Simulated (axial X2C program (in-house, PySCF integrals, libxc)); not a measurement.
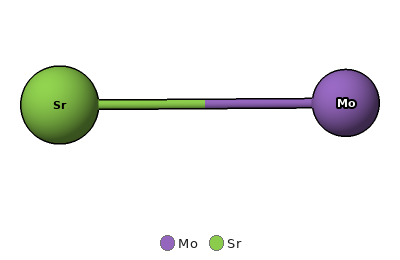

Fig. 1: The molecule at the reference distance of 3.416 Å.

# Relativistic diatomic calculation for MoSr

System: MoSr, single determinant with Ω = 3.
Method: PBE0, two-component X2C with atomic mean-field Coulomb and Gaunt terms, Mo dyall-cv3z, Sr dyall-cv3z (cores contracted) (axial X2C program (in-house, PySCF integrals, libxc)).

## What the run reported

- outcome: not converged in a step after the SCF shown
- hardware: 1 thread of Intel Xeon (Sapphire Rapids), 16 GiB of memory available, shared host
- wall time: 13 s
- peak memory: 0.73 GiB

## What went wrong

The SCF whose log is shown converged, but a later step did not. The run therefore gave no full result.

## The input
```
{"zs": [42, 38], "q": 0, "bas": ["dyall-cv3z", "dyall-cv3z"], "levels": ["PBE0", "HF", "r2SCAN0"], "cc": true, "r0": 3.23, "thr": -1.0, "nmax": 90, "npts": 10, "nst": 2, "ntry": 6}
```

The line is the task of a batch: nuclear charges, charge, bases, the levels to run, a first guess of the distance and further settings. This report covers PBE0 with spin-orbit coupling. The log is that of the reference distance 3.416 Å, started from orbitals converged before.

The run was one of a batch that the task file lists, launched with:
```bash
python <driver script> task.json out
```

## Log
```
two-component X2C + atomic mean field  PBE0
basis functions 287  fitting functions 1365  grid points 5807
iter        total energy     max residual
   1      -7224.306213958     8.19e-05
   2      -7224.306213988     5.03e-05
   3      -7224.306213990     9.43e-06
converged
one-electron -10470.28367225  Coulomb 3232.03216531  exact exchange -56.63321127  xc functional -173.42971022  nuclear repulsion 247.23853297  atomic mean-field constant -3.23031853
```

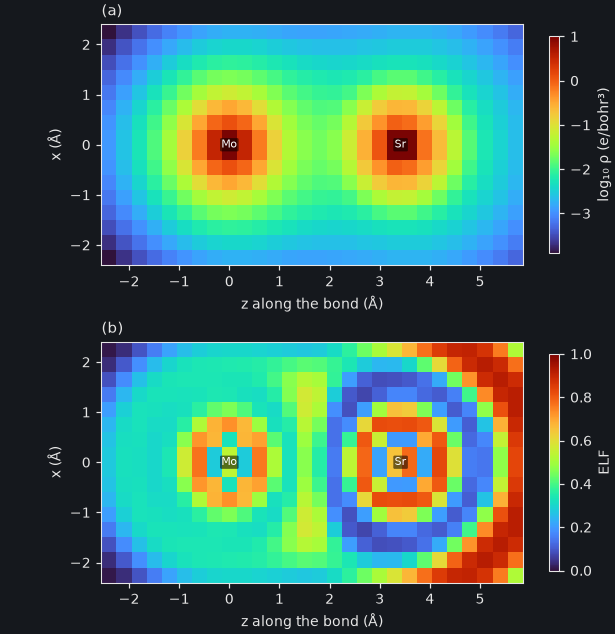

Fig. 2: (a) electron density on a logarithmic scale; (b) electron localisation function, in a plane that holds the axis, at 3.42 Å, on points 0.3 Å apart (one half computed, the other mirrored); the structure near the nuclei is finer than these points.

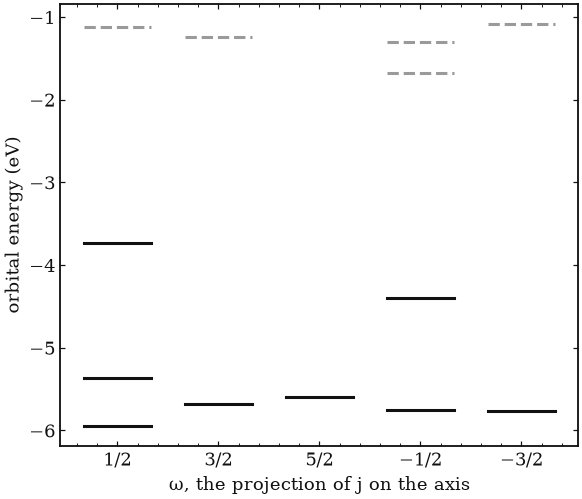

Fig. 3: Orbital energies near the frontier at 3.42 Å, filled (solid) and empty (dashed). The highest filled spinor (1/2; 47 % Sr s, 21 % Sr p) lies at −3.73 eV, the lowest empty one (−1/2; 40 % Sr p, 25 % Mo s) at −1.68 eV.
